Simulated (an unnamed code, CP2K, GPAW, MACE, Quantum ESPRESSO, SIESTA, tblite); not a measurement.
**Forces in generalised stacking fault on (110) of a LiCl-LiBr solid solution (56 atoms), program by program**

One geometry of generalised stacking fault on (110) of a LiCl-LiBr solid solution (56 atoms) is solved by several programs and methods. How far do their forces lie from a plane-wave PBE run?

Results are calculated, not measured.

## Step 1: The structure

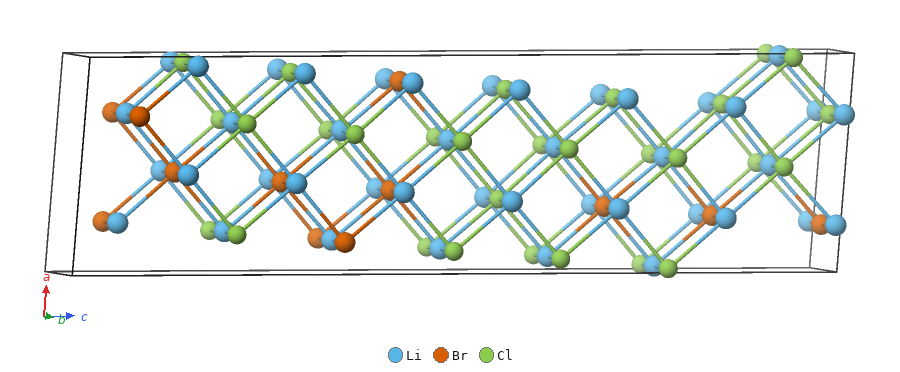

The cell (lithium blue, bromine orange, chlorine green). Some periodic images of atoms are drawn too.

The cell holds 56 atoms (28 Li, 10 Br and 18 Cl), with edges of 7.45, 5.27 and 26.36 Å. Recipe: rock-salt LiCl lattice (a = 5.2663 Å, the value set for the mixture), cell with z along [110], 2 x 1 x 7 periods; the third cell vector is tilted by 0.583 of 1/2[1-10] and lengthened by 0.2 Å, so the cell holds one fault; displaced by a Gaussian of 0.01 Å; 10 of 28 Cl sites given to Br at random (lattice constant by Vegard's rule between LiCl and LiBr). Then every atom was moved at random, 0.02 Å r.m.s. a Cartesian component. The density is 2.63 g/cm³.

## Step 2: The reference input

Quantum ESPRESSO 7.5: Kohn-Sham DFT, PBE, SSSP efficiency 1.3.0 pseudopotentials, plane waves. Its input, pw.in:

```
&control
  calculation = 'scf'
  pseudo_dir = './pseudo'
  outdir = './tmp'
  disk_io = 'none'
  tprnfor = .true.
  tstress = .true.
/
&system
  ibrav = 0
  nat = 56
  ntyp = 3
  ecutwfc = 45
  ecutrho = 360
  nosym = .true.
  occupations = 'smearing'
  smearing = 'fd'
  degauss = 0.003675
/
&electrons
  conv_thr = 2.8e-07
  electron_maxstep = 100
  mixing_beta = 0.2
  mixing_mode = 'local-TF'
  diagonalization = 'david'
/
ATOMIC_SPECIES
Li 6.940 Li.upf
Br 79.904 Br.upf
Cl 35.450 Cl.upf
CELL_PARAMETERS angstrom
7.44767 0.00000 0.00000
0.00000 5.26630 0.00000
2.17226 0.00000 26.26686
ATOMIC_POSITIONS crystal
Li 0.71914 0.00417 0.99294
Br 0.72715 0.00088 0.07141
Li 0.95570 0.99826 0.14243
Cl 0.69147 0.00119 0.21261
[... 50 atom lines left out ...]
Li 0.47975 0.49365 0.92016
Br 0.20739 0.50397 0.99255
K_POINTS gamma
```

```console
$ OMP_NUM_THREADS=1 mpirun -np 2 pw.x -in pw.in > output.txt
```

It took 3.9 min on 2 MPI ranks of Arm Neoverse V1, shared host; peak memory 2 GiB; 7.9 min of CPU time.

It converged with an r.m.s. force component of 0.52 eV/Å and a pressure of 0.71 GPa.

Its highest filled and lowest empty levels lie 5.25 eV apart on its k-points.

## Step 3: What was run beside it

- CP2K 2026.2: Gaussian basis with GTH pseudopotentials and a plane-wave density; labels give functional, basis (MOLOPT sets; SR short-range, UZH the newer set with its own potentials), grid cutoff/relative cutoff and solver (OT: orbital transformation; TRS4, TC2, SIGN: linear-scaling purification with its sparsity filter), or its built-in tight binding.
- GPAW 26.7.0: PAW with atomic orbitals (LCAO), plane waves or a real-space grid of spacing h.
- MACE: machine-learned potential, published weights.
- Quantum ESPRESSO 7.5: plane waves; labels (QE) give functional, pseudopotential set and cutoffs of waves/density.
- SIESTA 5.4.2: numerical atomic orbitals, whose automatically made sets are far from complete, with PseudoDojo norm-conserving potentials that we converted to its format (checked against plane waves on the same files for H, C, O, Si, Ge and Ca alone); labels give functional, basis size, energy shift and mesh cutoff.
- tblite 0.8.0: extended tight binding, driven from Python.

All use the same cell and atoms, and the electronic-structure runs the same k-mesh.

## Step 4: All runs compared

Differences are against the reference: forces as r.m.s. over components, share as that over the reference's r.m.s. force, slope as the fitted ratio of a run's forces to the reference's.

```csv
run,"Δ force, r.m.s. (meV/Å)",share (%),slope,Δ pressure (GPa),Δ gap (eV),cores,CPU time,memory (GiB)
reference,-,-,-,-,-,2,7.9 min,2.0
"CP2K PBE+D3(BJ), DZVP-UZH, 800/50 Ry, diagonalisation",23.2,4.49,1.038,-1.84,-0.130,4,-,-
"CP2K PBE, DZVP-MOLOPT (SR for Li, Br), 800/50 Ry, diagonalisation",27.2,5.29,1.044,0.316,-0.0852,4,-,-
"CP2K PBE, DZVP-UZH, 800/50 Ry, diagonalisation",22.8,4.42,1.038,0.232,-0.130,4,-,-
"CP2K PBE, TZVP-MOLOPT (SR for Li), 800/50 Ry, diagonalisation",10.3,2.00,1.015,0.210,-0.148,4,-,-
"GPAW PBE, LCAO dzp, h 0.2 Å",83.6,16.2,1.158,-,-0.0856,1,-,-
"GPAW PBE, LCAO dzp, h 0.2 Å, other mixer settings",84.0,16.3,1.159,-,-0.085,1,-,-
"GPAW revPBE, LCAO dzp, h 0.2 Å",100,19.5,1.191,-,0.116,1,-,-
MACE MP-0b2 small potential,41.3,8.00,0.993,0.764,-,1,-,-
MACE MP-0b3 medium potential,35.2,6.83,0.995,0.974,-,1,-,-
MACE MPA-0 medium potential,30.4,5.89,0.968,0.851,-,1,-,-
"QE PBE, sssp-1.3.0-efficiency, 45/360 Ry, cg",0.655,0.127,1.000,-0.0113,0.001,4,23 min,2.0
"SIESTA PBE, TZP, shift 0.01 Ry, mesh 300 Ry",34.6,6.71,1.064,-0.127,0.0652,2,-,-
tblite GFN1-xTB,292,56.7,1.518,-0.880,-,1,-,-
```

Runs without a result: CP2K GFN1-xTB, diagonalisation (not converged).

CPU time is summed over cores on shared hosts, so it is rough.

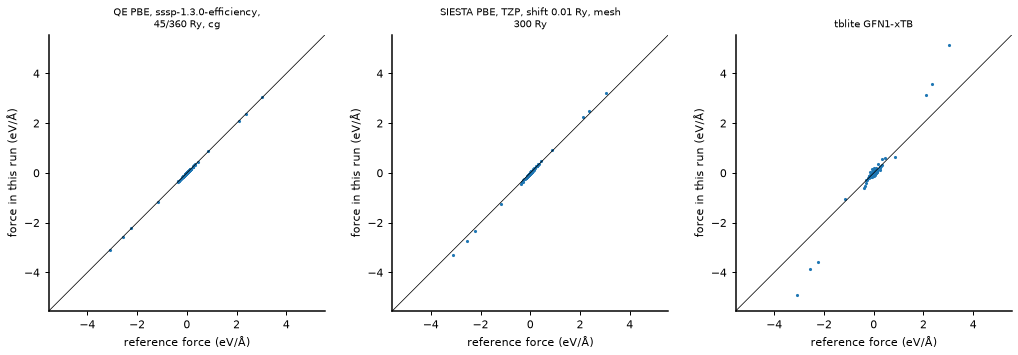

Force components against those of the reference; the line marks equality.

## Step 5: What came out

Forces lie from 0.13 % (QE PBE, sssp-1.3.0-efficiency, 45/360 Ry, cg) to 57 % (tblite GFN1-xTB) of the reference's r.m.s. force of 0.52 eV/Å away from it. Other PBE runs on plane waves or a grid: QE PBE, sssp-1.3.0-efficiency, 45/360 Ry, cg 0.13 % of the r.m.s. force; the reference has errors of its own, so differences under a few per cent don't tell which side is nearer the exact PBE result. The PBE runs in local orbitals differ by 2.0 % (CP2K PBE, TZVP-MOLOPT (SR for Li), 800/50 Ry, diagonalisation) to 16 % (GPAW PBE, LCAO dzp, h 0.2 Å, other mixer settings); basis, grid and potentials can all enter. Tight binding differs by 57 % (tblite GFN1-xTB); it is another model, with fitted parameters of its own, and the xTB methods hold dispersion.

Machine-learned potentials differ by 5.9 % (MACE MPA-0 medium potential) to 8.0 % (MACE MP-0b2 small potential); they were trained on other programs' data. Rows with another functional or a dispersion term differ by 4.5 % (CP2K PBE+D3(BJ), DZVP-UZH, 800/50 Ry, diagonalisation) to 19 % (GPAW revPBE, LCAO dzp, h 0.2 Å), which mixes the change of model with differences of basis and potentials. GPAW PBE, LCAO dzp, h 0.2 Å, other mixer settings stiffens the forces by a factor of 1.16 while following their directions (correlation 1.000); the slopes of the 3 GPAW runs lie between 1.16 and 1.19. Pressures at PBE, coarse settings apart, lie -0.13 to +0.32 GPa from the reference's. Gaps at PBE, coarse settings apart, lie -0.15 to +0.07 eV from the reference's, on k-points that hold the band edges only if these fold onto them.

Caveats: Periodic xTB results under one method name differ between programs and library versions. The potentials hold different valence shells: 280 electrons in the reference, 224 in GPAW; this bears on differences. The reference's pressure holds the uncorrected Pulay stress of its 45 Ry basis, so small pressure differences may be the reference's own error. Machine-learned potentials mimic data converged in k, so the reference's own k-point error enters their differences. The cell is under 6 Å thick along one periodic direction, so every atom has periodic images of itself close by, which move with it. The reference's stress is far from hydrostatic: its diagonal is 3.2, -2.8, 1.7 GPa, compression counted positive. The host structure and its lattice constant were typed by rule, without a check against the phase diagram. The electronic-structure runs sample only Γ, in a cell whose shortest periodic width is 5 Å. Spin–orbit coupling is left out. Where levels are smeared, the DFT runs use Fermi–Dirac occupations at 580 K (0.05 eV), and energies are free energies. The atoms were displaced at random, and shares hang on the size of the forces that this gives. The reference's cutoffs and mesh weren't converged further here.

[Logs are printed without paths, hosts, clocks, repeated set-up lines and the standing remarks that a program may print on its own settings, such as how far it seeks lower states.]

[Hosts, paths, dates, database ids (printed as entryN), source tags and the programs' standing remarks are cut or masked in the printed files.]

[Cells were taken only where this reference lay near another plane-wave run.]
